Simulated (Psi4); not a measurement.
# Run report: AlNH₃O, field calculation

AlNH₃O, multiplicity 2, SMILES [NH2][Al][OH], computed with M06/cc-pVDZ-DK, UKS, in an applied electric field (Psi4 1.11).

The geometry comes from this level: PBE0-D4/def2-TZVP.

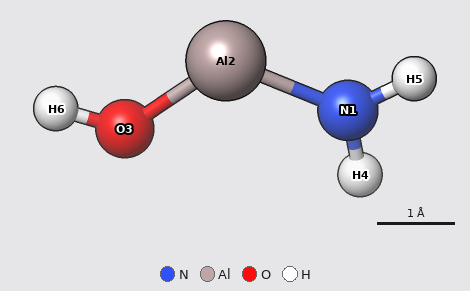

**Figure 1.** The structure (ball-and-stick view, seen at a tilt; atoms are numbered from 1 in the order of the input). Sticks mark near contacts. Bond lengths as drawn: Al–N 1.77 Å, Al–O 1.71 Å, H–N 1.01 Å and H–O 0.96 Å.

The input (alh3no.py)
```python
import psi4

psi4.set_memory('1600 MB')
psi4.set_num_threads(1)
psi4.set_output_file('run.log', False)

with open('alh3no.xyz') as f:
    atoms = ''.join(f.readlines()[2:])
m = psi4.geometry('0 2\n' + atoms + 'symmetry c1\nno_reorient\nno_com')

psi4.set_options({
    'reference': 'uks',
    'scf_type': 'pk',
    'perturb_h': True,
    'perturb_with': 'dipole',
    'perturb_dipole': [0.0, 0.005, 0.0],
    'damping_percentage': 60,
    'level_shift': 5.0,
    'e_convergence': 1e-05,
    'maxiter': 60,
})

energy_value, wavefunction = psi4.energy('m06/cc-pVDZ-DK', return_wfn=True)
print(f'm06/cc-pVDZ-DK energy: {energy_value:.10f} Eh')
```

File alh3no.xyz
```
6
AlH3NO
N     -0.923900     0.240200    -0.760800
Al     0.595200     0.601300     0.070700
O      1.194100    -0.618500     1.101200
H     -1.434300    -0.623600    -0.657200
H     -1.394700     0.861600    -1.396800
H      2.005700    -0.525100     1.596800
```

Hardware: 1 thread of Intel Xeon (Granite Rapids), 96 GiB of memory available, shared host.

Launch command:
```bash
python alh3no.py
```

Output
```
h
    h
    h

    -----------------------------------------------------------------------

    Memory:     1.5 GiB
    Threads:    1
                ecpint, einsums, f̶o̶r̶t̶e̶, gauxc, gcp, g̶d̶m̶a̶, geometric, g̶p̶u̶_̶d̶f̶c̶c̶,
                i̶n̶t̶e̶g̶r̶a̶t̶o̶r̶x̶x̶, i̶p̶i̶, libefp, m̶d̶i̶, m̶p̶2̶d̶, m̶r̶c̶c̶, ooo,
                o̶p̶e̶n̶f̶e̶r̶m̶i̶o̶n̶p̶s̶i̶4̶, pcmsolver, p̶s̶i̶4̶f̶o̶c̶k̶c̶i̶, p̶s̶i̶x̶a̶s̶,
                p̶y̶e̶i̶n̶s̶u̶m̶s̶, r̶e̶s̶p̶, s̶i̶m̶i̶n̶t̶, s̶n̶s̶m̶p̶2̶,
                v̶2̶r̶d̶m̶_̶c̶a̶s̶s̶c̶f̶

   => Loading Basis Set <=

    Name: CC-PVDZ-DK
    Role: ORBITAL
    Keyword: BASIS

         ---------------------------------------------------------
                                   SCF
                              UKS Reference
                        1 Threads,   1525 MiB Core
         ---------------------------------------------------------

  ==> Geometry <==

    Molecular point group: c1
    Full point group: C1

    Geometry (in Angstrom), charge = 0, multiplicity = 2:

       Center              X                  Y                   Z               Mass
    ------------   -----------------  -----------------  -----------------  -----------------
         N           -0.923900000000     0.240200000000    -0.760800000000    14.003074004430
         AL           0.595200000000     0.601300000000     0.070700000000    26.981538530000
         O            1.194100000000    -0.618500000000     1.101200000000    15.994914619570
         H           -1.434300000000    -0.623600000000    -0.657200000000     1.007825032230
         H           -1.394700000000     0.861600000000    -1.396800000000     1.007825032230
         H            2.005700000000    -0.525100000000     1.596800000000     1.007825032230

  Running in c1 symmetry.

  Rotational constants: A =      0.92031  B =      0.19878  C =      0.16350 [cm^-1]
  Rotational constants: A =  27590.28124  B =   5959.33785  C =   4901.55336 [MHz]
  Nuclear repulsion =   93.771494836406475

  Charge       = 0
  Multiplicity = 2
  Electrons    = 31
  Nalpha       = 16
  Nbeta        = 15

  ==> Algorithm <==

  SCF Algorithm Type is PK.
  DIIS enabled.
  MOM disabled.
  Fractional occupation disabled.
  Guess Type is SAD.
  Energy threshold   = 1.00e-05
  Density threshold  = 1.00e-06
  Integral threshold = 1.00e-12

  ==> Primary Basis <==

  Basis Set: CC-PVDZ-DK
    Blend: CC-PVDZ-DK
    Number of shells: 29
    Number of basis functions: 61
    Number of Cartesian functions: 64
    Spherical Harmonics?: true
    Max angular momentum: 2

  ==> DFT Potential <==

   => LibXC <=

    Version 7.1.2

   => Composite Functional: M06 <=

    Deriv               =              1
    GGA                 =           TRUE
    Meta                =           TRUE

    Exchange Hybrid     =           TRUE
    MP2 Hybrid          =          FALSE

   => Exchange Functionals <=

    1.0000   XC_HYB_MGGA_X_M06

   => Exact (HF) Exchange <=

    0.2700               HF

   => Correlation Functionals <=

    1.0000    XC_MGGA_C_M06

   => LibXC Density Thresholds  <==

    XC_MGGA_C_M06:  1.00E-12
    XC_HYB_MGGA_X_M06:  1.00E-15

   => Molecular Quadrature <=

    Radial Scheme          =       TREUTLER
    Pruning Scheme         =           NONE
    Nuclear Scheme         =       TREUTLER

    Blocking Scheme        =         OCTREE
    BS radius alpha        =              1
    Pruning alpha          =              1
    Radial Points          =             75
    Spherical Points       =            302
    Total Points           =         131029
    Total Blocks           =           1035
    Max Points             =            256
    Max Functions          =             61
    Weights Tolerance      =       1.00E-15

  ==> Integral Setup <==

  Using in-core PK algorithm.
   Calculation information:
      Number of atoms:                   6
      Number of AO shells:              29
      Number of primitives:            109
      Number of atomic orbitals:        64
      Number of basis functions:        61

      Integral cutoff                 1.00e-12
      Number of threads:                 1

  Performing in-core PK
  Using 3577772 doubles for integral storage.
  We computed 92474 shell quartets total.
  Whereas there are 94830 unique shell quartets.

  ==> DiskJK: Disk-Based J/K Matrices <==

    J tasked:                  Yes
    K tasked:                  Yes
    wK tasked:                  No
    Memory [MiB]:              654
    Schwarz Cutoff:          1E-12

  Cached 100.0% of DFT collocation blocks in 0.479 [GiB].

  Perturbing V by 0.005000 mu(y).
  Minimum eigenvalue in the overlap matrix is 1.7952255637E-02.
  Reciprocal condition number of the overlap matrix is 3.9871965091E-03.
    Using symmetric orthogonalization.

  ==> Pre-Iterations <==

  SCF Guess: Superposition of Atomic Densities via on-the-fly atomic UHF (no occupation information).

   -------------------------
    Irrep   Nso     Nmo
   -------------------------
     A         61      61
   -------------------------
    Total      61      61
   -------------------------

  ==> Iterations <==

                        Total Energy        Delta E     RMS |[F,P]|

   @UKS iter SAD:  -373.35484652527015   -3.73355e+02   0.00000e+00
   @UKS iter   1:  -373.59740812105832   -2.42562e-01   1.76059e-02 DIIS/ADIIS/SHIFT
   @UKS iter   2:  -373.88951878248116   -2.92111e-01   1.01062e-02 DIIS/ADIIS/SHIFT/DAMP=60%
   @UKS iter   3:  -374.21929956143356   -3.29781e-01   8.32621e-03 DIIS/ADIIS/DAMP=60%
   @UKS iter   4:  -374.95205507405035   -7.32756e-01   4.32153e-03 DIIS/ADIIS/DAMP=60%
   @UKS iter   5:  -374.30783592928316    6.44219e-01   5.64768e-03 DIIS/ADIIS/DAMP=60%
   @UKS iter   6:  -374.67169206862400   -3.63856e-01   2.77335e-03 DIIS/ADIIS/DAMP=60%
   @UKS iter   7:  -374.42485853378093    2.46834e-01   2.42235e-03 DIIS/ADIIS/DAMP=60%
   @UKS iter   8:  -374.39010616626058    3.47524e-02   1.78071e-03 DIIS/ADIIS/DAMP=60%
   @UKS iter   9:  -374.26972331148096    1.20383e-01   1.58223e-03 DIIS/ADIIS/DAMP=60%
   @UKS iter  10:  -374.24128309471223    2.84402e-02   1.21246e-03 DIIS/ADIIS/DAMP=60%
   @UKS iter  11:  -374.22131536188465    1.99677e-02   8.43560e-04 DIIS/ADIIS/DAMP=60%
   @UKS iter  12:  -374.17145177623536    4.98636e-02   7.09232e-04 DIIS/ADIIS/DAMP=60%
   @UKS iter  13:  -374.16646072021427    4.99106e-03   4.44826e-04 DIIS/ADIIS/DAMP=60%
   @UKS iter  14:  -374.12622096013172    4.02398e-02   4.37702e-04 DIIS/ADIIS/DAMP=60%
   @UKS iter  15:  -374.09936554689199    2.68554e-02   4.73171e-04 DIIS/ADIIS/DAMP=60%
   @UKS iter  16:  -374.13565224472165   -3.62867e-02   1.73014e-04 DIIS/ADIIS/DAMP=60%
   @UKS iter  17:  -374.08755694461536    4.80953e-02   3.00134e-04 DIIS/ADIIS/DAMP=60%
   @UKS iter  18:  -374.10970258051998   -2.21456e-02   1.52688e-04 DIIS/ADIIS/DAMP=60%
   @UKS iter  19:  -374.09790399648415    1.17986e-02   1.39221e-04 DIIS/ADIIS/DAMP=60%
   @UKS iter  20:  -374.09805585915177   -1.51863e-04   9.52520e-05 DIIS/DAMP=60%
   @UKS iter  21:  -374.09883639089992   -7.80532e-04   4.60997e-05 DIIS/DAMP=60%
   @UKS iter  22:  -374.09519783013718    3.63856e-03   2.14592e-05 DIIS/DAMP=60%
   @UKS iter  23:  -374.09218870944892    3.00912e-03   1.12030e-05 DIIS/DAMP=60%
   @UKS iter  24:  -374.08763470185721    4.55401e-03   8.50187e-06 DIIS/DAMP=60%
   @UKS iter  25:  -374.08703790047406    5.96801e-04   1.26292e-05 DIIS/DAMP=60%
   @UKS iter  26:  -374.08487840514096    2.15950e-03   9.17016e-06 DIIS/DAMP=60%
   @UKS iter  27:  -374.08331406097926    1.56434e-03   5.20786e-06 DIIS/DAMP=60%
   @UKS iter  28:  -374.08397562664715   -6.61566e-04   5.21498e-06 DIIS/DAMP=60%
   @UKS iter  29:  -374.08324986798635    7.25759e-04   2.93774e-06 DIIS/DAMP=60%
   @UKS iter  30:  -374.08347546144842   -2.25593e-04   2.44015e-06 DIIS/DAMP=60%
   @UKS iter  31:  -374.08380282093924   -3.27359e-04   2.31244e-06 DIIS/DAMP=60%
   @UKS iter  32:  -374.08361206939918    1.90752e-04   1.98682e-06 DIIS/DAMP=60%
   @UKS iter  33:  -374.08370811962294   -9.60502e-05   1.75119e-06 DIIS/DAMP=60%
   @UKS iter  34:  -374.08379324014055   -8.51205e-05   1.65094e-06 DIIS/DAMP=60%
   @UKS iter  35:  -374.08358068843870    2.12552e-04   2.88805e-06 DIIS/DAMP=60%
   @UKS iter  36:  -374.08381477421142   -2.34086e-04   2.26124e-06 DIIS/DAMP=60%
   @UKS iter  37:  -374.08387337064278   -5.85964e-05   2.06264e-06 DIIS/DAMP=60%
   @UKS iter  38:  -374.08384171249969    3.16581e-05   2.22904e-06 DIIS/DAMP=60%
   @UKS iter  39:  -374.08389545277726   -5.37403e-05   2.00400e-06 DIIS/DAMP=60%
   @UKS iter  40:  -374.08391954986655   -2.40971e-05   1.65842e-06 DIIS/DAMP=60%
   @UKS iter  41:  -374.08392977810587   -1.02282e-05   1.44920e-06 DIIS/DAMP=60%
   @UKS iter  42:  -374.08397316940767   -4.33913e-05   8.75151e-07 DIIS/DAMP=60%
   @UKS iter  43:  -374.08393386670105    3.93027e-05   7.89942e-07 DIIS/DAMP=60%
   @UKS iter  44:  -374.08392849471585    5.37199e-06   6.10167e-07 DIIS/DAMP=60%
  Energy and wave function converged.

  ==> Post-Iterations <==

   Electrons on quadrature grid:
      Nalpha   =   16.0000185281 ; deviation = 1.853e-05
      Nbeta    =   15.0000183977 ; deviation = 1.840e-05
      Ntotal   =   31.0000369258 ; deviation = 3.693e-05

   @Spin Contamination Metric:   5.612480971E-04
   @S^2 Expected:                7.500000000E-01
   @S^2 Observed:                7.505612481E-01
   @S   Expected:                5.000000000E-01
   @S   Observed:                5.000000000E-01

    Orbital Energies [Eh]
    ---------------------

    Alpha Occupied:

       1A    -56.089594     2A    -19.182849     3A    -14.357960
       4A     -4.207454     5A     -2.730989     6A     -2.729983
       7A     -2.727281     8A     -0.991319     9A     -0.837836
      10A     -0.506814    11A     -0.478397    12A     -0.418722
      13A     -0.357016    14A     -0.327965    15A     -0.267162
      16A     -0.202098

    Alpha Virtual:

      17A     -0.004569    18A      0.037822    19A      0.052062
      20A      0.111639    21A      0.136087    22A      0.137023
      23A      0.192509    24A      0.218485    25A      0.278260
      26A      0.293737    27A      0.305454    28A      0.309217
      29A      0.352491    30A      0.514753    31A      0.565490
      32A      0.648436    33A      0.651633    34A      0.701897
      35A      0.825817    36A      0.882068    37A      0.986468
      38A      1.045297    39A      1.085036    40A      1.175064
      41A      1.224059    42A      1.307107    43A      1.383181
      44A      1.442960    45A      1.499702    46A      1.653856
      47A      1.760483    48A      1.953448    49A      2.007093
      50A      2.061543    51A      2.137641    52A      2.156612
      53A      2.253540    54A      2.409750    55A      2.680020
      56A      2.756499    57A      2.767426    58A      2.897860
      59A      2.942076    60A      2.976696    61A      3.665952

    Beta Occupied:

       1A    -56.087335     2A    -19.180385     3A    -14.356069
       4A     -4.204792     5A     -2.728889     6A     -2.726587
       7A     -2.724821     8A     -0.984132     9A     -0.834246
      10A     -0.502346    11A     -0.474048    12A     -0.410354
      13A     -0.341133    14A     -0.322728    15A     -0.264607

    Beta Virtual:

      16A     -0.133698    17A      0.001487    18A      0.044553
      19A      0.056239    20A      0.119319    21A      0.137385
      22A      0.146326    23A      0.238777    24A      0.244055
      25A      0.275095    26A      0.289148    27A      0.301185
      28A      0.310225    29A      0.355852    30A      0.509130
      31A      0.564700    32A      0.645396    33A      0.653548
      34A      0.702727    35A      0.828650    36A      0.885834
      37A      0.983242    38A      1.047596    39A      1.090841
      40A      1.174501    41A      1.223878    42A      1.307938
      43A      1.382026    44A      1.441721    45A      1.500116
      46A      1.650245    47A      1.761065    48A      1.954878
      49A      2.009965    50A      2.063350    51A      2.141941
      52A      2.157782    53A      2.255494    54A      2.413777
      55A      2.688047    56A      2.758457    57A      2.773823
      58A      2.898040    59A      2.945462    60A      2.984983
      61A      3.669387

    Final Occupation by Irrep:
              A
    DOCC [    15 ]
    SOCC [     1 ]
    NA   [    16 ]
    NB   [    15 ]

  @UKS Final Energy:  -374.08392849471585

   => Energetics <=

    Nuclear Repulsion Energy =             93.7714948364064753
    One-Electron Energy =                -704.2189937070811538
    Two-Electron Energy =                 262.4983139282510933
    DFT Exchange-Correlation Energy =     -26.1347435522922140
    Empirical Dispersion Energy =           0.0000000000000000
    VV10 Nonlocal Energy =                  0.0000000000000000
    Total Energy =                       -374.0839284947158490

  UHF NO Occupations:
  HONO-2 :   14  A 1.9999175
  HONO-1 :   15  A 1.9998931
  HONO-0 :   16  A 1.0000000
  LUNO+0 :   17  A 0.0001069
  LUNO+1 :   18  A 0.0000825
  LUNO+2 :   19  A 0.0000484
  LUNO+3 :   20  A 0.0000151

Computation Completed

Properties will be evaluated at   0.000000,   0.000000,   0.000000 [a0]

Properties computed using the SCF density matrix

 Multipole Moments:

 ------------------------------------------------------------------------------------
     Multipole            Electronic (a.u.)      Nuclear  (a.u.)        Total (a.u.)
 ------------------------------------------------------------------------------------

 L = 1.  Multiply by 2.5417464519 to convert [e a0] to [Debye]
 Dipole X            :        -18.8579720           18.8968833            0.0389113
 Dipole Y            :         -7.9524393            8.0562804            0.1038411
 Dipole Z            :         -7.5755796            7.4566703           -0.1189092
 Magnitude           :                                                    0.1625930

 ------------------------------------------------------------------------------------

	total time  =         20 seconds =       0.33 minutes
```

Standard output
```
m06/cc-pVDZ-DK energy: -374.0839284947 Eh
```

Results in brief

```json
{"quantity": "outcome", "value": "converged"}
{"quantity": "total energy", "value": "−374.083928 hartree"}
{"quantity": "basis functions", "value": "61"}
{"quantity": "⟨S²⟩", "value": "0.751"}
{"quantity": "dipole moment", "value": "0.41 D"}
{"quantity": "wall time", "value": "21 s"}
{"quantity": "peak memory", "value": "0.82 GiB"}
```

Settings chosen away from the usual ones: damping_percentage set to 60; level_shift set to 5.0; e_convergence set to 1e-05.
